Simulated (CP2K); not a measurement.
# CH5AlF2Si (SMILES C[SiH2][Al]([F])[F]) at GFN1-xTB

Aim: the energy change on altering one bond length of CH5AlF2Si at GFN1-xTB, from 2 runs. 

The calculation is run with CP2K 2026.2.

4 further runs of the same task are left out: 4 set aside as unsound or not needed.

## Step 1: The molecule

The species is CH5AlF2Si (10 atoms), meant as a singlet with charge 0. As SMILES, `C[SiH2][Al]([F])[F]`. The shape comes from GFN2-xTB, which is rough for such elements, and wasn't checked as a minimum.

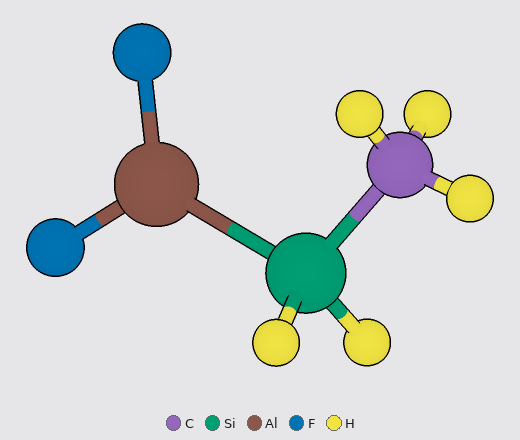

Viewed from a chosen angle; carbon purple, silicon teal, aluminium brown, fluorine blue, hydrogen yellow.

## Step 2: The energy at GFN1-xTB

molecule.pdb reads:

```
HETATM    1 C    MOL A   1      -0.736   0.304   1.343  1.00  0.00           C
HETATM    2 Si   MOL A   1       0.312   0.808  -0.169  1.00  0.00          SI
HETATM    3 Al   MOL A   1       0.620  -1.160  -1.516  1.00  0.00          AL
HETATM    4 F    MOL A   1       0.026  -2.657  -1.121  1.00  0.00           F
HETATM    5 F    MOL A   1       1.453  -1.183  -2.951  1.00  0.00           F
HETATM    6 H    MOL A   1      -0.239  -0.472   1.917  1.00  0.00           H
HETATM    7 H    MOL A   1      -0.920   1.142   2.008  1.00  0.00           H
HETATM    8 H    MOL A   1      -1.700  -0.090   1.031  1.00  0.00           H
HETATM    9 H    MOL A   1      -0.390   1.908  -0.867  1.00  0.00           H
HETATM   10 H    MOL A   1       1.575   1.400   0.325  1.00  0.00           H
END
```

job.inp reads:

```
&GLOBAL
  PROJECT_NAME job
  RUN_TYPE ENERGY
  PRINT_LEVEL MEDIUM
&END GLOBAL

&FORCE_EVAL
  METHOD Quickstep
  &DFT
    # Quickstep
    &QS
      METHOD XTB
      EPS_DEFAULT 1.0E-10
      &XTB
        GFN_TYPE 1
        CHECK_ATOMIC_CHARGES F
      &END XTB
    &END QS
    # isolated system
    &POISSON
      PERIODIC NONE
      POISSON_SOLVER ANALYTIC
    &END POISSON
    # self-consistent field
    &SCF
      SCF_GUESS ATOMIC
      EPS_SCF 1.0E-06
      MAX_SCF 50
      &OT
        MINIMIZER DIIS
        PRECONDITIONER FULL_ALL
      &END OT
      &OUTER_SCF
        EPS_SCF 1.0E-06
        MAX_SCF 8
      &END OUTER_SCF
    &END SCF
    # extra output
    &PRINT
      &MOMENTS
        PERIODIC F
        REFERENCE COM
        MAX_MOMENT 1
      &END MOMENTS
      &MO_CUBES
        NLUMO 1
        NHOMO -1
        WRITE_CUBE F
      &END MO_CUBES
      &HIRSHFELD OFF
      &END HIRSHFELD
    &END PRINT
  &END DFT
  &SUBSYS
    # vacuum box
    &CELL
      ABC 19.3 20.6 21
      PERIODIC NONE
    &END CELL
    &TOPOLOGY
      COORD_FILE_NAME molecule.pdb
      COORD_FILE_FORMAT PDB
      CONN_FILE_FORMAT OFF
      &CENTER_COORDINATES
      &END CENTER_COORDINATES
    &END TOPOLOGY
  &END SUBSYS
&END FORCE_EVAL
```

On the command line:

```
$ OMP_NUM_THREADS=1 cp2k.psmp -i job.inp -o job.out
```

The log of the run:

```text
CP2K| version string:                                       CP2K version 2026.2
 CP2K| Input file name                                                   job.inp

 GLOBAL| Basis set file name                                           BASIS_SET
 GLOBAL| Potential file name                                           POTENTIAL
 GLOBAL| Coordinate file name                                       molecule.pdb
 GLOBAL| Method name                                                        CP2K
 GLOBAL| Project name                                                        job
 GLOBAL| Run type                                                         ENERGY
 GLOBAL| FFT library                                                       FFTW3
 GLOBAL| Diagonalization library                                       ScaLAPACK
 GLOBAL| Global print level                                               MEDIUM
 GLOBAL| Total number of message passing processes                             1
 GLOBAL| Number of threads for this process                                    1
 GLOBAL| CPU model name            Intel(R) Xeon(R) Platinum 8375C CPU @ 2.90GHz

 CELL| Volume [angstrom^3]:                                          8349.180000
 CELL| Vector a [angstrom]:      19.300     0.000     0.000   |a| =    19.300000
 CELL| Vector b [angstrom]:       0.000    20.600     0.000   |b| =    20.600000
 CELL| Vector c [angstrom]:       0.000     0.000    21.000   |c| =    21.000000
 CELL| Angle (b,c), alpha [degree]:                                    90.000000
 CELL| Angle (a,c), beta  [degree]:                                    90.000000
 CELL| Angle (a,b), gamma [degree]:                                    90.000000
 CELL| Numerically orthorhombic:                                             YES
 CELL| Periodicity                                                          NONE

 xTB| Parameter file                                             xTB1_parameters
 xTB| Basis expansion STO-NG                                                   6
 xTB| Basis expansion STO-NG for Hydrogen                                      4
 xTB| Repulsive pair potential accuracy                               0.1000E-09
 xTB| Repulsive enhancement factor                                      0.000000
 xTB| Halogen interaction potential                                            T
 xTB| Halogen interaction potential cutoff radius                         20.000
 xTB| Nonbonded interactions                                                   F
 xTB| vdW potential type:                                              DFTD3(BJ)
 xTB| D3 Dispersion: Parameter                                         dftd3.dat
 xTB| Huckel constants ks kp kd                        1.850     2.250     2.000
 xTB| Huckel constants ksp k2sh                                  2.080     2.850
 xTB| Mataga-Nishimoto exponent                                            2.000
 xTB| Repulsion potential exponent                                         1.500
 xTB| Coordination number scaling kcn(s) kcn(p) kc     0.006    -0.003    -0.005
 xTB| Electronegativity scaling                                           -0.007
 xTB| Halogen potential scaling kxr kx2                          1.300     0.440
 xTB| SCC mixer:                                                       AUTO
 xTB| tblite accuracy:                                                 1.000E+00
 xTB| tblite SCC mixer damping:                                            0.400
 xTB| tblite SCC mixer iterations:                                           250
 xTB| tblite SCC mixer memory:                                               250
 xTB| tblite SCC mixer solver:                                         GVD
 xTB| tblite SCC mixer omega0:                                         1.000E-02
 xTB| tblite SCC mixer min weight:                                     1.000E+00
 xTB| tblite SCC mixer max weight:                                     1.000E+05
 xTB| tblite SCC mixer weight factor:                                  1.000E-02

 vdW POTENTIAL|                                                   Pair Potential
 vdW POTENTIAL|          DFT-D3 (Version 3.1)
 vdW POTENTIAL|          Potential Form: S. Grimme et al, JCP 132: 154104 (2010)
 vdW POTENTIAL|          BJ Damping: S. Grimme et al, JCC 32: 1456 (2011)
 vdW POTENTIAL|          Cutoff Radius [Bohr]:                             15.00
 vdW POTENTIAL|          s6 Scaling Factor:                               1.0000
 vdW POTENTIAL|          a1 Damping Factor:                               0.6300
 vdW POTENTIAL|          s8 Scaling Factor:                               2.4000
 vdW POTENTIAL|          a2 Damping Factor:                               5.0000
 vdW POTENTIAL|          Cutoff for CN calculation:                   0.1000E-05

 ATOMIC KIND INFORMATION

  1. Atomic kind: C                                     Number of atoms:       1

     Orbital Basis Set                                             Carbon_STO-6G

       Number of orbital shell sets:                                           2
       Number of orbital shells:                                               2
       Number of primitive Cartesian functions:                               12
       Number of Cartesian basis functions:                                    4
       Number of spherical basis functions:                                    4
       Norm type:                                                              2

     AE Potential information for                                         Carbon
       Gaussian exponent of the core charge distribution:               3.373250
[... 116 lines left out ...]
 POISSON| Solver                                                        ANALYTIC
 POISSON| Periodicity                                                       NONE

 Extrapolation method: initial_guess

 Number of electrons:                                                         30
 Number of occupied orbitals:                                                 15
 Number of molecular orbitals:                                                15

 Number of orbital functions:                                                 40
 Number of independent orbital functions:                                     40

 SCF WAVEFUNCTION OPTIMIZATION

  ----------------------------------- OT ---------------------------------------
  Minimizer      : DIIS                : direct inversion
                                         in the iterative subspace
                                         using   7 DIIS vectors
                                         safer DIIS on
  Preconditioner : FULL_ALL            : diagonalization, state selective
  Precond_solver : DEFAULT
  stepsize       :    0.15000000                  energy_gap     :    0.08000000
  eps_taylor     :   0.10000E-15                  max_taylor     :             4
  ----------------------------------- OT ---------------------------------------

  Step     Update method      Time    Convergence         Total energy    Change
  ------------------------------------------------------------------------------
     1 OT DIIS     0.15E+00    0.0     0.07293903       -18.2576748614 -1.83E+01
     2 OT DIIS     0.15E+00    0.0     0.15328864       -18.1420984395  1.16E-01
     3 OT DIIS     0.15E+00    0.0     0.03291507       -18.3559908772 -2.14E-01
[... 10 lines of this table left out ...]
    14 OT DIIS     0.15E+00    0.0     0.00000050       -18.3818819516 -5.85E-11

  *** SCF run converged in    14 steps ***

  Core Hamiltonian energy:                                    -18.54119063695432
  Repulsive potential energy:                                   0.09961851670607
  Electronic energy:                                            0.06101673239520
  DFTB3 3rd order energy:                                       0.00158604672227
  Dispersion energy:                                           -0.00291261046050
  Correction for halogen bonding:                               0.00000000000000

  Total energy:                                               -18.38188195159128

  outer SCF iter =    1 RMS gradient =   0.50E-06 energy =        -18.3818819516
  outer SCF loop converged in   1 iterations or   14 steps

 MULLIKEN POPULATION ANALYSIS

  # Atom   Element   Kind        Atomic population                    Net charge
       1     C          1                 4.205507                     -0.205507
       2     SI         2                 3.698868                      0.301132
       3     AL         3                 2.473983                      0.526017
[... 6 lines of this table left out ...]
      10     H          5                 1.052710                     -0.052710
 # Total charge                          30.000000                     -0.000000

 TB_DIPOLE| Dipole type                                             non-periodic
 TB_DIPOLE| Ref. Point [Bohr]      19.09298582      18.90211482      18.97523371
 TB_DIPOLE| Moment [a.u.]          -0.45058952       1.58734618       1.41828335
 TB_DIPOLE| Moment [Debye]         -1.14528420       4.03463117       3.60491636
 TB_DIPOLE| Derivative [a.u.]       0.00000000       0.00000000       0.00000000

 -------------------------------------------------------------------------------
 ----                             MULTIGRID INFO                            ----
 -------------------------------------------------------------------------------
 total grid count     :          5852              cutoff [a.u.]            1.00

 PW_GRID| Information for grid number                                          2
 PW_GRID| Cutoff [a.u.]                                                      1.0
 PW_GRID| spherical cutoff:                                                   NO
 PW_GRID|   Bounds   1             -9       8                Points:          18
 PW_GRID|   Bounds   2             -9       8                Points:          18
 PW_GRID|   Bounds   3             -9       8                Points:          18
 PW_GRID| Volume element (a.u.^3)   9.661         Volume (a.u.^3)     56343.0601
 PW_GRID| Grid span                                                    FULLSPACE

 POISSON| Solver                                                        ANALYTIC
 POISSON| Periodicity                                                       NONE

  Eigenvalues of the occupied subspace spin            1
 ---------------------------------------------
      -0.79405604     -0.77833151     -0.67235435     -0.62640991
      -0.54396106     -0.54354986     -0.52249333     -0.49871967
      -0.49845427     -0.49426435     -0.49399592     -0.48546591
      -0.47642505     -0.47529146     -0.43287107
 Fermi Energy [eV] :  -11.779021

 ENERGY| Total FORCE_EVAL ( QS ) energy [hartree]            -18.381881951591279

 MEMORY| Estimated peak process memory [MiB]                                 203

 -------------------------------------------------------------------------------
 ----                             MULTIGRID INFO                            ----
 -------------------------------------------------------------------------------
 total grid count     :         14238              cutoff [a.u.]            1.00

 -------------------------------------------------------------------------------
 -                                                                             -
 -                                T I M I N G                                  -
 -                                                                             -
 -------------------------------------------------------------------------------
 SUBROUTINE                       CALLS  ASD         SELF TIME        TOTAL TIME
                                MAXIMUM       AVERAGE  MAXIMUM  AVERAGE  MAXIMUM
 CP2K                                 1  1.0    0.010    0.010    0.400    0.400
 qs_energies                          1  2.0    0.001    0.001    0.249    0.249
 scf_env_do_scf                       1  3.0    0.000    0.000    0.225    0.225
 scf_env_do_scf_inner_loop           14  4.0    0.001    0.001    0.212    0.212
 qs_scf_new_mos                      14  5.0    0.000    0.000    0.197    0.197
 qs_scf_loop_do_ot                   14  6.0    0.000    0.000    0.196    0.196
 ot_scf_mini                         14  7.0    0.000    0.000    0.188    0.188
 dbcsr_multiply_generic             329 10.1    0.010    0.010    0.178    0.178
 qs_init_subsys                       1  2.0    0.005    0.005    0.137    0.137
 ot_mini                             14  8.0    0.000    0.000    0.122    0.122
 qs_dispersion_pairpot_init           1  3.0    0.114    0.114    0.114    0.114
 qs_ot_get_derivative                14  9.0    0.000    0.000    0.097    0.097
 make_m2s                           658 11.1    0.005    0.005    0.085    0.085
 qs_ot_get_derivative_diag           13 10.0    0.000    0.000    0.071    0.071
 make_images                        658 12.1    0.011    0.011    0.054    0.054
 -------------------------------------------------------------------------------

 -------------------------------------------------------------------------------
```

It took 1.6 s on 1 thread of Intel Xeon Platinum 8375C at 2.90GHz (Ice Lake), shared host; peak memory 0.19 GiB.

(Continued in part 2 of 2.)
